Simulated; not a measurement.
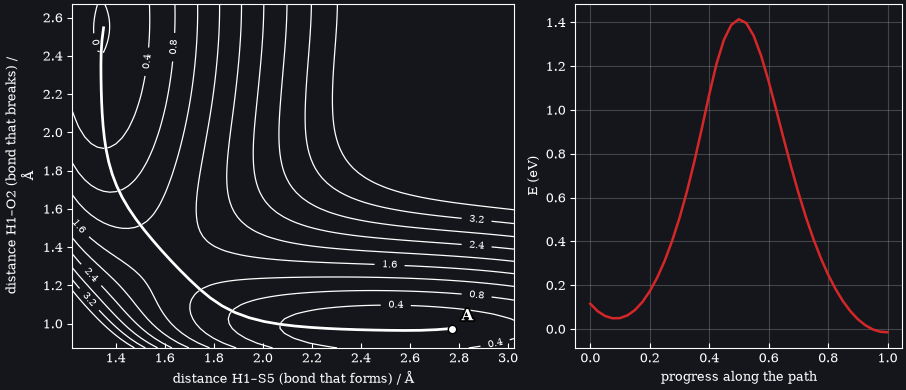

The reacting system CH₃NOS (one molecule; an intramolecular 1,3-shift). First axis: distance H1–S5 (bond that forms). Second axis: distance H1–O2 (bond that breaks). Relaxed at each point: all other coordinates. Grid: 9 × 9 points. Points are written as (first, second). Energies are in eV, from the lowest grid point. The reference is spin-restricted, so regions where a bond is pulled apart into radicals lie too high. Computed with RKS BHLYP-D4/def2-SVP.

Drawn: contour lines labelled in eV (none above 3.6), a line along the lowest path, the energy along the path at the right, the start A. Between grid points the surface is interpolated.

Q: Describe the path and its barrier.

A: The easiest path runs from the side where the first distance is long, (2.747 Å, 1.007 Å), to the side where the second distance is long, about (1.35 Å, 2.55 Å). Its highest point, at about (1.62 Å, 1.33 Å), lies about 1.3 eV above the start and 1.4 eV above the end on the interpolated surface.

The run behind this (7 atoms in its input) took 18 min of wall time on one thread of Intel Xeon Platinum 8488C (Sapphire Rapids). Launch command: `dft run input.yaml --threads 1 --pin off --max-ram 2560MiB --backend cpu --events-out ev --progress --plain --runs-dir out`. The host was shared, and the program was a development build.
